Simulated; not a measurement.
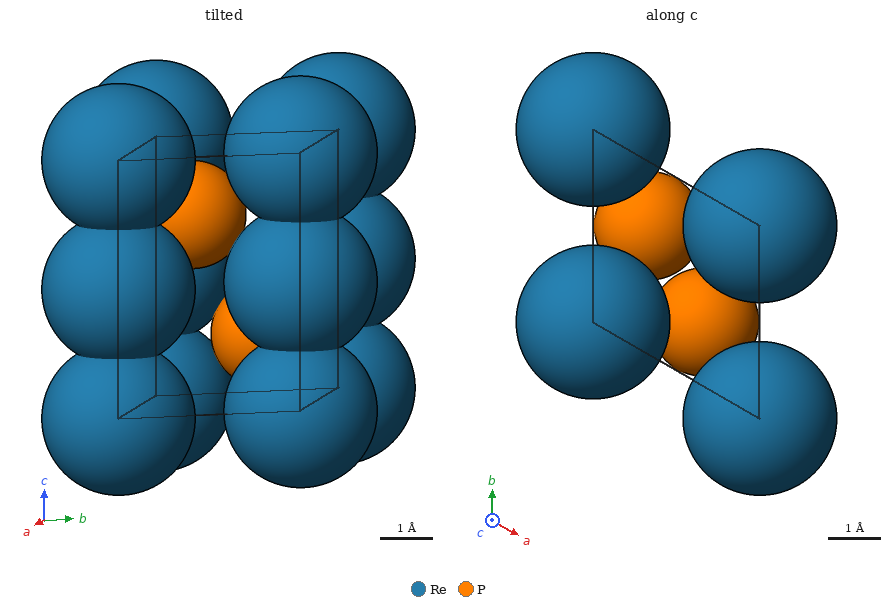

Drawn in the space-filling manner and seen slightly off an axis and along the c axis. The conventional unit cell is outlined; an atom on or near a face, edge or corner is repeated at each equivalent position.

ReP, nickel arsenide (NiAs) type, space group P6_3/mmc (No. 194), a = 3.749 Å, b = 3.749 Å, c = 5.080 Å, α = 90.00°, β = 90.00°, γ = 120.00°. The starting point was a structure type filled with these elements by a generator (whether the compound takes this form wasn't checked). Earlier steps of the study, as a rule a relaxation of our own, may have changed the cell and positions, so they can lie some per cent off the listed ones. It went into a calculation with the program.

This one geometry was computed with an electronic-structure code (DFT, plane waves, PAW) at four levels of theory: LDA, PBEsol, PBE with spin-orbit coupling and r2SCAN.

> Which level gives the highest pressure at this volume, and what does that say about its equilibrium volume?

Highest: PBE with spin-orbit coupling (0.5 GPa), which points to the largest equilibrium volume. Lowest, with the smallest volume: LDA (-9.8 GPa). Levels within 0.5 GPa of each other can't be told apart.

> How does the band gap change with the level of theory?

All levels give a metal.

> Collect the results in a table.

| level | cutoff (eV) | k-mesh of the run's cell | gap (eV) | pressure (GPa) |
| --- | --- | --- | --- | --- |
| LDA | 420 | 10×10×8 | metal | -9.8 |
| PBEsol | 420 | 10×10×8 | metal | -6.4 |
| PBE with spin-orbit coupling | 420 | 10×10×8 | metal | 0.5 |
| r2SCAN | 500 | 10×10×8 | metal | -3.3 |

Gaps are taken on the k-mesh, the band path or extra points of each run.

Wall-clock times with 4 atoms in the input: LDA single point, 2.6 s; PBEsol single point, 2.6 s; r2SCAN single point, 6.9 s; PBE single point with spin-orbit coupling, 26 s. They ran on 2 threads of Arm Neoverse V2. Launch command: `dft run input.yaml --threads 2 --pin off --max-ram 2662MiB --backend cpu --events-out ev --progress --plain --runs-dir out`. Each time covers all that its run computed. The hosts were shared, and the program was a development build.
